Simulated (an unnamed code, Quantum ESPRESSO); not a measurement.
# Gate doping of 1T-HgBrI, 1 layer, part 3 of 7

How rigid are the bands of 1T-HgBrI, 1 layer under field-effect doping?

Quantum ESPRESSO 7.5; plane-wave DFT, PBE, GBRV ultrasoft pseudopotentials; geometry by the unnamed code with PAW datasets.

So far. Step 3 (Self-consistent run: neutral sheet, no gate): The run needed 16 iterations to bring the estimated error under 1e-07 Ry.

### Step 6. Bands along a path: neutral sheet, no gate

The density is frozen and the levels are solved along a path.

Contents of g0.bands.in:

```
&control
  prefix = 'g0.bands'
  outdir = './out'
  pseudo_dir = './pseudo'
  calculation = 'bands'
  tefield = .true.
  dipfield = .true.
/
&system
  ibrav = 0
  nat = 3
  ntyp = 3
  ecutwfc = 40
  ecutrho = 200
  occupations = 'smearing'
  smearing = 'fd'
  degauss = 0.004
  edir = 3
  emaxpos = 0.219567
  eopreg = 0.01
  eamp = 0.0
  nbnd = 19
/
&electrons
  conv_thr = 1e-07
  mixing_beta = 0.4
  electron_maxstep = 120
  mixing_mode = 'local-TF'
/
ATOMIC_SPECIES
  I   126.9045  i_pbe_v1.uspp.F.UPF
  Hg  200.5920  hg_pbe_v1.uspp.F.UPF
  Br  79.9040  br_pbe_v1.4.uspp.F.UPF
CELL_PARAMETERS angstrom
  4.26680245090131 0.00000000000000 0.00000000000000
  -2.13340122545065 3.69515931541024 0.00000000000000
  0.00000000000000 0.00000000000000 25.04679076850000
ATOMIC_POSITIONS crystal
  I   0.666666666667 0.333333333333 0.434598354141
  Hg  -0.000000000000 -0.000000000000 0.505115192171
  Br  0.333333333333 0.666666666667 0.566682667688
K_POINTS crystal_b
4
  0.0000000000 0.0000000000 0.0000000000 14
  0.5000000000 0.0000000000 0.0000000000 14
  0.3333333333 0.3333333333 0.0000000000 14
  0.0000000000 0.0000000000 0.0000000000 1
```

The run is started by

```
$ cp -r out/g0.save out/g0.bands.save
$ cp out/g0.xml out/g0.bands.xml
$ OMP_NUM_THREADS=1 mpirun -n 4 pw.x -nk 4 -in g0.bands.in > g0.bands.out
```

The log of the run:

```text
[banner, memory and clock lines left out]
Program PWSCF v.7.5 starts

          URL

     Presently no symmetry can be used with electric field

     Atomic positions and unit cell read from directory:
     ./out/g0.bands.save/

     G-vector sticks info

     bravais-lattice index     =            0
     lattice parameter (alat)  =       8.0631  a.u.
     unit-cell volume          =    2664.9213 (a.u.)^3
     number of atoms/cell      =            3
     number of atomic types    =            3
     number of electrons       =        26.00
     number of Kohn-Sham states=           19
     kinetic-energy cutoff     =      40.0000  Ry
     charge density cutoff     =     200.0000  Ry
     Exchange-correlation=  SLA  PW   PBX  PBC
                           (   1   4   3   4   0   0   0)

     celldm(1)=   8.063088  celldm(2)=   0.000000  celldm(3)=   0.000000
     celldm(4)=   0.000000  celldm(5)=   0.000000  celldm(6)=   0.000000

     crystal axes: (cart. coord. in units of alat)
               a(1) = (   1.000000   0.000000   0.000000 )
               a(2) = (  -0.500000   0.866025   0.000000 )
               a(3) = (   0.000000   0.000000   5.870155 )

     reciprocal axes: (cart. coord. in units 2 pi/alat)
               b(1) = (  1.000000  0.577350 -0.000000 )
               b(2) = (  0.000000  1.154701  0.000000 )
               b(3) = (  0.000000 -0.000000  0.170353 )

     PseudoPot. # 1 for I  read from file:
     ./pseudo/i_pbe_v1.uspp.F.UPF
     Pseudo is Ultrasoft + core correction, Zval =  7.0
     Generated by new atomic code, or converted to UPF format
     Using radial grid of  893 points,  6 beta functions with:
                l(1) =   0
                l(2) =   0
                l(3) =   1
                l(4) =   1
                l(5) =   2
                l(6) =   2
     Q(r) pseudized with  8 coefficients,  rinner =    1.500   1.500   1.500
                                                       1.500   1.500

     PseudoPot. # 2 for Hg read from file:
     ./pseudo/hg_pbe_v1.uspp.F.UPF
     Pseudo is Ultrasoft + core correction, Zval = 12.0
     Generated by new atomic code, or converted to UPF format
     Using radial grid of  985 points,  6 beta functions with:
                l(1) =   0
                l(2) =   0
                l(3) =   1
                l(4) =   1
                l(5) =   2
                l(6) =   2
     Q(r) pseudized with  8 coefficients,  rinner =    2.000   2.000   2.000
                                                       2.000   2.000

     PseudoPot. # 3 for Br read from file:
     ./pseudo/br_pbe_v1.4.uspp.F.UPF
     Pseudo is Ultrasoft + core correction, Zval =  7.0
     Generated by new atomic code, or converted to UPF format
     Using radial grid of  879 points,  6 beta functions with:
                l(1) =   0
                l(2) =   0
                l(3) =   1
                l(4) =   1
                l(5) =   2
                l(6) =   2
     Q(r) pseudized with  8 coefficients,  rinner =    1.100   1.100   1.100
                                                       1.100   1.100

     atomic species   valence    mass     pseudopotential
     I                 7.00   126.90450     I ( 1.00)
     Hg               12.00   200.59200     Hg( 1.00)
     Br                7.00    79.90400     Br( 1.00)

     No symmetry found

   Cartesian axes

     site n.     atom                  positions (alat units)
         1        I      tau(   1) = (   0.5000000   0.2886751   2.5511596  )
         2        Hg     tau(   2) = (   0.0000000   0.0000000   2.9651044  )
         3        Br     tau(   3) = (  -0.0000000   0.5773503   3.3265150  )

     number of k points=    43  Fermi-Dirac smearing, width (Ry)=  0.0040
                       cart. coord. in units 2pi/alat
        k(    1) = (   0.0000000   0.0000000   0.0000000), wk =   0.0465116
        k(    2) = (   0.0357143   0.0206197   0.0000000), wk =   0.0465116
        k(    3) = (   0.0714286   0.0412393   0.0000000), wk =   0.0465116
        k(    4) = (   0.1071429   0.0618590   0.0000000), wk =   0.0465116
        k(    5) = (   0.1428571   0.0824786   0.0000000), wk =   0.0465116
        k(    6) = (   0.1785714   0.1030983   0.0000000), wk =   0.0465116
        k(    7) = (   0.2142857   0.1237179   0.0000000), wk =   0.0465116
        k(    8) = (   0.2500000   0.1443376   0.0000000), wk =   0.0465116
        k(    9) = (   0.2857143   0.1649572   0.0000000), wk =   0.0465116
        k(   10) = (   0.3214286   0.1855769   0.0000000), wk =   0.0465116
        k(   11) = (   0.3571429   0.2061965   0.0000000), wk =   0.0465116
        k(   12) = (   0.3928571   0.2268162   0.0000000), wk =   0.0465116
        k(   13) = (   0.4285714   0.2474358   0.0000000), wk =   0.0465116
        k(   14) = (   0.4642857   0.2680555   0.0000000), wk =   0.0465116
        k(   15) = (   0.5000000   0.2886751   0.0000000), wk =   0.0465116
        k(   16) = (   0.4880952   0.3092948   0.0000000), wk =   0.0465116
        k(   17) = (   0.4761905   0.3299144   0.0000000), wk =   0.0465116
        k(   18) = (   0.4642857   0.3505341   0.0000000), wk =   0.0465116
        k(   19) = (   0.4523810   0.3711537   0.0000000), wk =   0.0465116
        k(   20) = (   0.4404762   0.3917734   0.0000000), wk =   0.0465116
        k(   21) = (   0.4285714   0.4123930   0.0000000), wk =   0.0465116
        k(   22) = (   0.4166667   0.4330127   0.0000000), wk =   0.0465116
        k(   23) = (   0.4047619   0.4536324   0.0000000), wk =   0.0465116
        k(   24) = (   0.3928571   0.4742520   0.0000000), wk =   0.0465116
        k(   25) = (   0.3809524   0.4948717   0.0000000), wk =   0.0465116
        k(   26) = (   0.3690476   0.5154913   0.0000000), wk =   0.0465116
        k(   27) = (   0.3571429   0.5361110   0.0000000), wk =   0.0465116
        k(   28) = (   0.3452381   0.5567306   0.0000000), wk =   0.0465116
        k(   29) = (   0.3333333   0.5773503   0.0000000), wk =   0.0465116
        k(   30) = (   0.3095238   0.5361110   0.0000000), wk =   0.0465116
        k(   31) = (   0.2857143   0.4948717   0.0000000), wk =   0.0465116
        k(   32) = (   0.2619048   0.4536324   0.0000000), wk =   0.0465116
        k(   33) = (   0.2380952   0.4123930   0.0000000), wk =   0.0465116
        k(   34) = (   0.2142857   0.3711537   0.0000000), wk =   0.0465116
        k(   35) = (   0.1904762   0.3299144   0.0000000), wk =   0.0465116
        k(   36) = (   0.1666667   0.2886751   0.0000000), wk =   0.0465116
        k(   37) = (   0.1428571   0.2474358   0.0000000), wk =   0.0465116
        k(   38) = (   0.1190476   0.2061965   0.0000000), wk =   0.0465116
[...]
k = 0.3571 0.2062 0.0000 ( 11396 PWs)   bands (ev):

   -17.5700 -15.3811  -9.7042  -9.6215  -9.4862  -9.3505  -9.3074  -7.9151
    -6.3551  -5.4493  -5.4271  -4.4475  -4.0924  -2.0164   1.3292   2.6747
     3.2955   3.4751   3.6380

          k = 0.3929 0.2268 0.0000 ( 11416 PWs)   bands (ev):

   -17.5557 -15.3511  -9.7038  -9.6257  -9.4865  -9.3168  -9.2904  -7.9507
    -6.5081  -5.4949  -5.4888  -4.4030  -4.1048  -2.1096   1.3355   2.7427
     3.4171   3.4680   3.7164

          k = 0.4286 0.2474 0.0000 ( 11432 PWs)   bands (ev):

   -17.5450 -15.3280  -9.7042  -9.6361  -9.4828  -9.2879  -9.2764  -7.9750
    -6.6264  -5.5355  -5.5222  -4.3694  -4.1135  -2.1846   1.3340   2.7984
     3.3889   3.4572   3.8997

          k = 0.4643 0.2681 0.0000 ( 11406 PWs)   bands (ev):

   -17.5384 -15.3134  -9.7048  -9.6455  -9.4792  -9.2682  -9.2673  -7.9890
    -6.7013  -5.5647  -5.5365  -4.3484  -4.1187  -2.2329   1.3300   2.8396
     3.3301   3.4485   4.1506

          k = 0.5000 0.2887 0.0000 ( 11382 PWs)   bands (ev):

   -17.5362 -15.3084  -9.7050  -9.6491  -9.4778  -9.2641  -9.2612  -7.9935
    -6.7270  -5.5746  -5.5409  -4.3414  -4.1204  -2.2496   1.3281   2.8558
     3.3052   3.4452   4.3292

          k = 0.4881 0.3093 0.0000 ( 11400 PWs)   bands (ev):

   -17.5359 -15.3079  -9.7041  -9.6473  -9.4776  -9.2651  -9.2621  -7.9947
    -6.7231  -5.5860  -5.5383  -4.3409  -4.1308  -2.2403   1.3455   2.8587
     3.3110   3.4229   4.3390

          k = 0.4762 0.3299 0.0000 ( 11400 PWs)   bands (ev):

   -17.5352 -15.3063  -9.7015  -9.6418  -9.4768  -9.2682  -9.2647  -7.9985
    -6.7113  -5.6145  -5.5355  -4.3397  -4.1610  -2.2134   1.3968   2.8667
     3.3211   3.3716   4.3626

          k = 0.4643 0.3505 0.0000 ( 11386 PWs)   bands (ev):

   -17.5341 -15.3038  -9.6970  -9.6330  -9.4756  -9.2732  -9.2690  -8.0047
    -6.6918  -5.6557  -5.5357  -4.3389  -4.2071  -2.1718   1.4788   2.8764
     3.2686   3.3774   4.3905

          k = 0.4524 0.3712 0.0000 ( 11392 PWs)   bands (ev):

   -17.5326 -15.3003  -9.6909  -9.6210  -9.4739  -9.2801  -9.2749  -8.0131
    -6.6649  -5.7067  -5.5401  -4.3417  -4.2617  -2.1194   1.5868   2.8791
     3.1944   3.4234   4.4182

          k = 0.4405 0.3918 0.0000 ( 11394 PWs)   bands (ev):

   -17.5308 -15.2961  -9.6830  -9.6064  -9.4719  -9.2885  -9.2822  -8.0235
    -6.6309  -5.7645  -5.5500  -4.3631  -4.3050  -2.0607   1.7138   2.8584
     3.1511   3.4852   4.4454

          k = 0.4286 0.4124 0.0000 ( 11378 PWs)   bands (ev):

   -17.5287 -15.2913  -9.6735  -9.5897  -9.4697  -9.2983  -9.2909  -8.0355
    -6.5903  -5.8259  -5.5674  -4.4164  -4.3181  -2.0004   1.8508   2.8082
     3.1566   3.5607   4.4727

          k = 0.4167 0.4330 0.0000 ( 11374 PWs)   bands (ev):

   -17.5265 -15.2861  -9.6624  -9.5721  -9.4671  -9.3092  -9.3004  -8.0488
    -6.5435  -5.8877  -5.5941  -4.4752  -4.3223  -1.9423   1.9861   2.7486
     3.2001   3.6479   4.4999

          k = 0.4048 0.4536 0.0000 ( 11394 PWs)   bands (ev):

   -17.5242 -15.2807  -9.6499  -9.5547  -9.4638  -9.3209  -9.3104  -8.0626
    -6.4913  -5.9472  -5.6319  -4.5268  -4.3259  -1.8899   2.1048   2.7023
     3.2686   3.7440   4.5266

          k = 0.3929 0.4743 0.0000 ( 11382 PWs)   bands (ev):

   -17.5219 -15.2754  -9.6361  -9.5398  -9.4591  -9.3333  -9.3204  -8.0763
    -6.4344  -6.0019  -5.6808  -4.5668  -4.3302  -1.8455   2.1910   2.6842
     3.3545   3.8441   4.5519

          k = 0.3810 0.4949 0.0000 ( 11364 PWs)   bands (ev):

   -17.5198 -15.2704  -9.6212  -9.5302  -9.4512  -9.3459  -9.3296  -8.0890
    -6.3740  -6.0499  -5.7394  -4.5944  -4.3354  -1.8104   2.2369   2.6979
     3.4506   3.9412   4.5742

          k = 0.3690 0.5155 0.0000 ( 11380 PWs)   bands (ev):

   -17.5179 -15.2661  -9.6055  -9.5279  -9.4396  -9.3586  -9.3374  -8.1000
    -6.3121  -6.0891  -5.8044  -4.6106  -4.3409  -1.7849   2.2523   2.7303
     3.5458   4.0267   4.5906

          k = 0.3571 0.5361 0.0000 ( 11388 PWs)   bands (ev):

   -17.5165 -15.2626  -9.5894  -9.5327  -9.4255  -9.3711  -9.3433  -8.1086
    -6.2535  -6.1162  -5.8703  -4.6182  -4.3461  -1.7686   2.2537   2.7632
     3.6255   4.0924   4.5975

          k = 0.3452 0.5567 0.0000 ( 11384 PWs)   bands (ev):

   -17.5155 -15.2604  -9.5733  -9.5428  -9.4114  -9.3827  -9.3471  -8.1140
    -6.2115  -6.1236  -5.9278  -4.6205  -4.3500  -1.7601   2.2518   2.7858
     3.6767   4.1332   4.5955

          k = 0.3333 0.5774 0.0000 ( 11376 PWs)   bands (ev):

   -17.5152 -15.2596  -9.5603  -9.5542  -9.4031  -9.3897  -9.3485  -8.1159
    -6.2007  -6.1158  -5.9547  -4.6206  -4.3515  -1.7577   2.2508   2.7935
     3.6934   4.1467   4.5932

          k = 0.3095 0.5361 0.0000 ( 11388 PWs)   bands (ev):

   -17.5167 -15.2632  -9.5912  -9.5285  -9.4203  -9.3803  -9.3424  -8.1083
    -6.2197  -6.1495  -5.8651  -4.6235  -4.3449  -1.7635   2.2536   2.7643
     3.6395   4.1068   4.5832

          k = 0.2857 0.4949 0.0000 ( 11394 PWs)   bands (ev):

   -17.5218 -15.2751  -9.6252  -9.5075  -9.4405  -9.3809  -9.3299  -8.0862
    -6.2689  -6.1339  -5.7151  -4.6328  -4.3285  -1.7720   2.2556   2.6861
     3.5180   4.0235   4.4683

          k = 0.2619 0.4536 0.0000 ( 11402 PWs)   bands (ev):

   -17.5309 -15.2959  -9.6540  -9.4995  -9.4566  -9.3887  -9.3209  -8.0518
    -6.2845  -6.0771  -5.5594  -4.6387  -4.3129  -1.7732   2.2500   2.5685
     3.3826   3.8994   4.3317

          k = 0.2381 0.4124 0.0000 ( 11416 PWs)   bands (ev):

   -17.5440 -15.3253  -9.6752  -9.5134  -9.4608  -9.4004  -9.3190  -8.0073
    -6.2430  -5.9983  -5.4099  -4.6280  -4.3074  -1.7624   2.2343   2.4146
     3.2662   3.7343   4.1015

          k = 0.2143 0.3712 0.0000 ( 11434 PWs)   bands (ev):

   -17.5610 -15.3620  -9.6896  -9.5438  -9.4577  -9.4139  -9.3245  -7.9536
    -6.1420  -5.9066  -5.2727  -4.5934  -4.3129  -1.7405   2.1808   2.2595
     3.1670   3.5413   3.8138

          k = 0.1905 0.3299 0.0000 ( 11414 PWs)   bands (ev):

   -17.5813 -15.4040  -9.6999  -9.5819  -9.4557  -9.4256  -9.3361  -7.8914
    -5.9876  -5.8058  -5.1509  -4.5455  -4.3165  -1.7130   2.0102   2.1945
     3.0503   3.3269   3.5750

          k = 0.1667 0.2887 0.0000 ( 11376 PWs)   bands (ev):

   -17.6039 -15.4488  -9.7092  -9.6227  -9.4646  -9.4274  -9.3507  -7.8227
    -5.7968  -5.6888  -5.0445  -4.5203  -4.2837  -1.6907   1.8329   2.1169
     2.8849   3.1093   3.4063

          k = 0.1429 0.2474 0.0000 ( 11348 PWs)   bands (ev):

   -17.6276 -15.4937  -9.7199  -9.6627  -9.4854  -9.4200  -9.3637  -7.7513
    -5.6200  -5.5168  -4.9547  -4.5292  -4.2027  -1.6891   1.6931   1.9905
     2.6904   2.9064   3.2903

          k = 0.1190 0.2062 0.0000 ( 11346 PWs)   bands (ev):

   -17.6511 -15.5362  -9.7326  -9.6988  -9.5129  -9.4096  -9.3720  -7.6826
    -5.4713  -5.2972  -4.8909  -4.5238  -4.1058  -1.7254   1.5894   1.8326
     2.5077   2.7290   3.1669

          k = 0.0952 0.1650 0.0000 ( 11344 PWs)   bands (ev):

   -17.6729 -15.5741  -9.7467  -9.7292  -9.5428  -9.3989  -9.3756  -7.6219
    -5.3152  -5.1047  -4.8715  -4.4430  -4.0162  -1.8096   1.4256   1.7589
     2.3641   2.5846   3.0300

          k = 0.0714 0.1237 0.0000 ( 11332 PWs)   bands (ev):

   -17.6915 -15.6053  -9.7606  -9.7530  -9.5706  -9.3890  -9.3762  -7.5732
    -5.1524  -4.9779  -4.8877  -4.2749  -3.9450  -1.9349   1.1739   1.7998
     2.2788   2.4857   2.9190

          k = 0.0476 0.0825 0.0000 ( 11321 PWs)   bands (ev):

   -17.7058 -15.6287  -9.7723  -9.7698  -9.5928  -9.3812  -9.3756  -7.5383
    -5.0012  -4.9348  -4.8864  -4.0774  -3.8962  -2.0747   0.9244   1.8453
     2.2504   2.4643   2.8465

          k = 0.0238 0.0412 0.0000 ( 11357 PWs)   bands (ev):

   -17.7148 -15.6431  -9.7802  -9.7797  -9.6069  -9.3762  -9.3748  -7.5176
    -4.9514  -4.8880  -4.8568  -3.9210  -3.8694  -2.1881   0.7425   1.8541
     2.2329   2.5211   2.8252

          k = 0.0000 0.0000 0.0000 ( 11393 PWs)   bands (ev):

   -17.7179 -15.6479  -9.7830  -9.7830  -9.6117  -9.3745  -9.3745  -7.5108
    -4.9585  -4.8464  -4.8464  -3.8611  -3.8611  -2.2326   0.6756   1.8522
     2.2238   2.5533   2.8343

     XML data file, pseudopotentials, collected wavefunctions

[key lines of the parts left out:]
Dipole field         -0.0004 Ry au,
```

Read from the output:

```
conduction bottom, on the run's zero : -2.250 eV
gap by band count                    : 1.612 eV
```

Band numbers count within the set of bands kept for display. Electronic bands along the path, in eV, zero at the highest filled level of the SCF mesh; v1 is the highest filled band, c1 the lowest empty one:

```csv
point,v4,v3,v2,v1,c1,c2,c3,c4
Γ,-0.99,-0.99,0.00,0.00,1.63,4.54,5.71,6.08
M,-1.71,-1.68,-0.48,-0.26,1.61,5.19,6.72,7.17
K,-2.26,-2.09,-0.76,-0.49,2.10,6.11,6.65,7.55
Γ,-0.99,-0.99,0.00,0.00,1.63,4.54,5.71,6.08
```

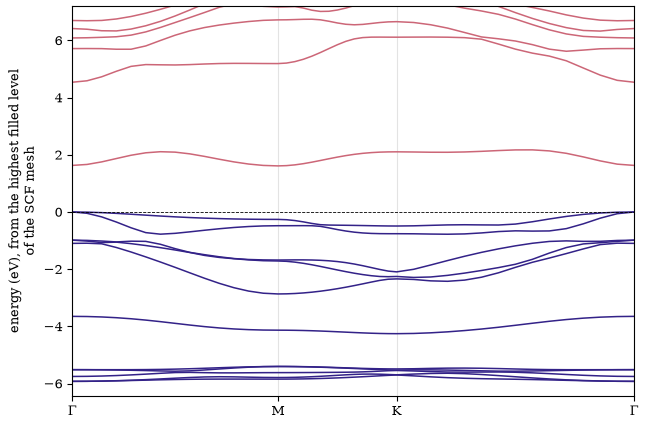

Electronic bands along the path; lines of filled and empty bands in two colours.

Along this path the valence top lies at Γ and the conduction bottom at M.

(Part 3 of 7 ends here.)

[Logs are printed without paths, hosts, clocks, repeated set-up lines and the standing remarks that a program may print on its own settings, such as how far it seeks lower states.]

[Hosts, paths, dates, database ids (printed as entryN), source tags and the programs' standing remarks are cut or masked in the printed files.]

[Maps of the electrostatic potential energy from the unnamed code leave out the sawtooth potential of an applied field or a dipole correction, so their vacuum need not be flat; planar profiles and work functions include it.]
